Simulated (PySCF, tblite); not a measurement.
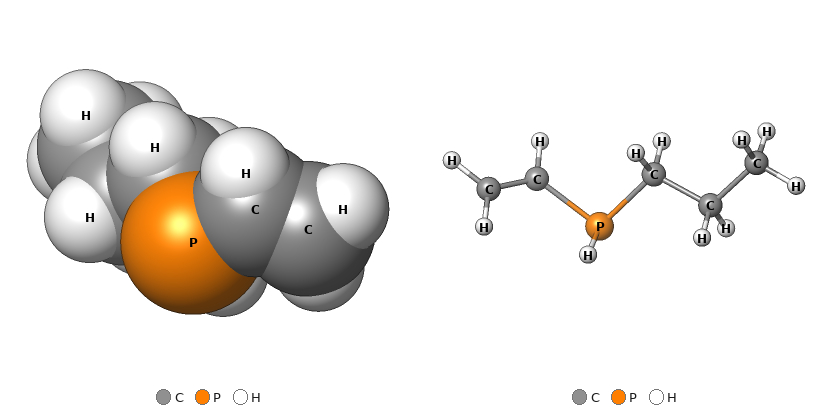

Two views of one molecule.

The computed structure is the end point of a GFN2-xTB optimisation. A GFN2-xTB frequency run at this geometry shows a minimum.

What does the picture show?

The molecule is C₅H₁₁P. As SMILES it reads `C=CPCCC`. It has no ring. Among its groups: alkene. The point group is C1. Coordination: 2 C trigonal planar; 1 P trigonal pyramidal; 3 C tetrahedral.

The parts below concern this one geometry. Atoms keep their numbers from picture to picture.

Electronic properties

A GFN2-xTB frequency run at this geometry shows a minimum. Method: PBE0/pcSseg-1, gas phase (PySCF 2.14.0).

What does the calculation give?

- dipole moment: 1.26 D
- HOMO energy (Kohn–Sham orbital): −6.61 eV
- LUMO energy (Kohn–Sham orbital): −0.08 eV
- HOMO–LUMO gap: 6.53 eV

NMR shielding

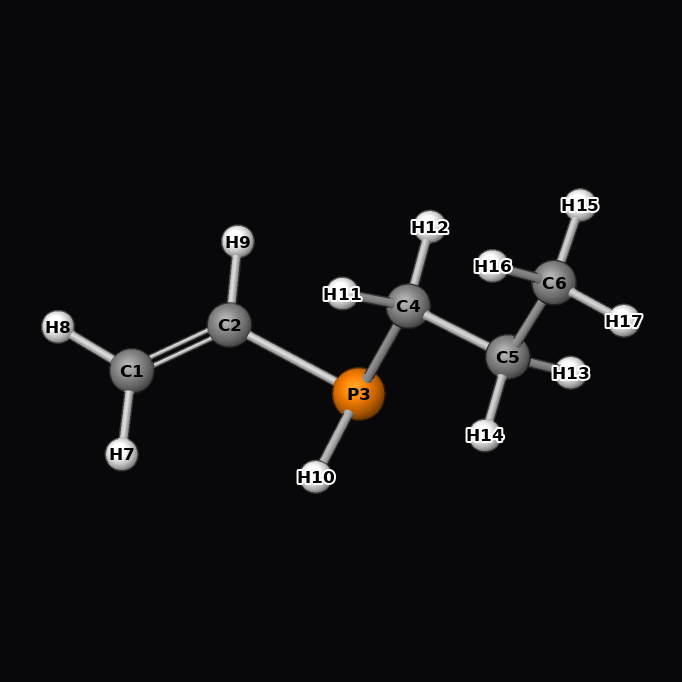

The questions are on isotropic NMR shieldings of the H atoms. A GFN2-xTB frequency run at this geometry shows a minimum. Method: GIAO PBE0/pcSseg-1 NMR shielding, non-relativistic, gas phase (PySCF 2.14.0).

List the isotropic NMR shieldings of the H atoms.

```tsv
atom	σ (ppm)
H7	25.75
H8	25.91
H9	25.29
H10	27.93
H11	29.79
H12	30.31
H13	30.17
H14	30.39
H15	30.69
H16	30.66
H17	30.34
```

Charges

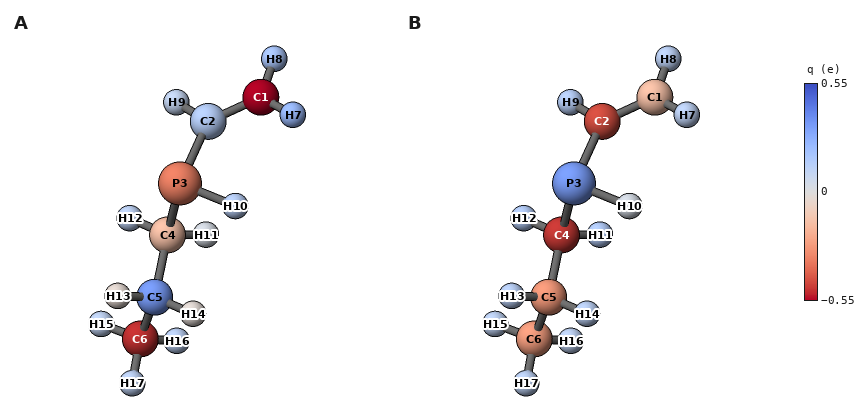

Atomic charges of one calculation by 2 schemes, on one colour scale. A GFN2-xTB frequency run at this geometry shows a minimum. Method: PBE0/pcSseg-1 (PySCF 2.14.0).

> The schemes are ESP-fitted, Mulliken. Which panel shows which?

A ESP-fitted, B Mulliken.

List the charges (e), one line for each set of equivalent atoms.

| atom | ESP-fitted | Mulliken |
| --- | --- | --- |
| C1 | −0.55 | −0.15 |
| C2 | 0.14 | −0.44 |
| P3 | −0.34 | 0.33 |
| C4 | −0.15 | −0.48 |
| C5 | 0.34 | −0.27 |
| C6 | −0.50 | −0.26 |
| H7 | 0.22 | 0.12 |
| H8 | 0.18 | 0.12 |
| H9 | 0.09 | 0.14 |
| H10 | 0.13 | 0.03 |
| H11 | 0.03 | 0.15 |
| H12 | 0.11 | 0.14 |
| H13 | −0.03 | 0.13 |
| H14 | −0.02 | 0.12 |
| H15 | 0.11 | 0.11 |
| H16 | 0.12 | 0.11 |
| H17 | 0.12 | 0.12 |

Mulliken values depend strongly on the basis set and can even reverse the polarity of a bond. The geometry is semi-empirical. Around P such bond lengths and angles can be off by a tenth of an ångström or more and by several degrees, and values that hang on the shape move with them.

Wall-clock with 17 atoms in the input: PBE0/pcSseg-1 NMR shielding in PySCF, 15 s, on one thread of Arm Neoverse V2. Time covers all that its run computed. The hosts were shared, so times are rough.
